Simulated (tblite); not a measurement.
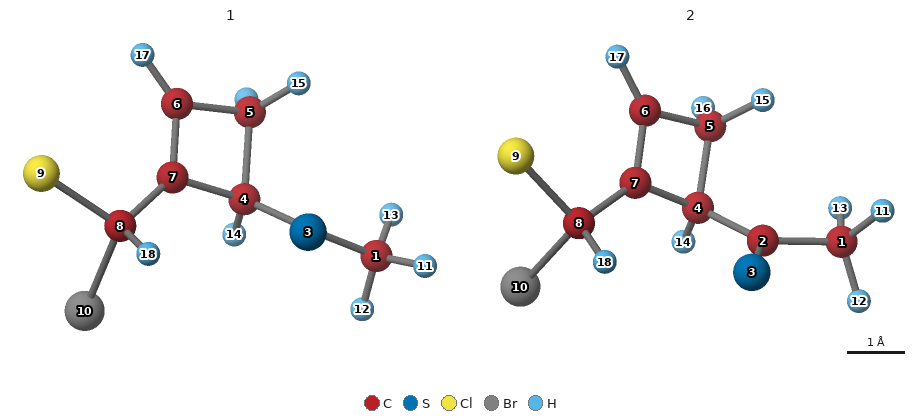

Two geometries of C7H8BrClS, drawn at one scale. One is the start of a relaxation, the other its converged end. A ball-and-stick model, seen at a tilt.

All numbers below come from GFN2-xTB geometry optimisation, gas phase in tblite. 

Which geometry has the lower energy?

Structure 1 is the relaxed one. H11 moves most after the best rigid fit: 0.98 Å. Largest moves by element: H 0.98 Å, S 0.87 Å, Br 0.60 Å, Cl 0.45 Å, C 0.29 Å. Near-neighbour distances that change, for instance: C2–S3 1.450 → 1.625 Å, C4–C5 1.481 → 1.569 Å, C4–C7 1.448 → 1.514 Å, C5–C6 1.462 → 1.502 Å. Bond angles that change, for instance: C1–C2–C4 122.0° → 116.1°, H11–C1–H13 104.4° → 110.0°, C6–C5–H15 109.2° → 114.7°. Groups turn about C1–C2 by about 45°, C2–C4 by about 25°. After 152 geometry steps the energy has fallen by 35.5 kcal/mol.

Time and hardware: the GFN2-xTB geometry optimisation behind this (18 atoms in its input) took 1.5 s of wall time on one thread of Arm Neoverse V2, with a peak memory of 0.18 GiB. The host was shared, so the time is rough.
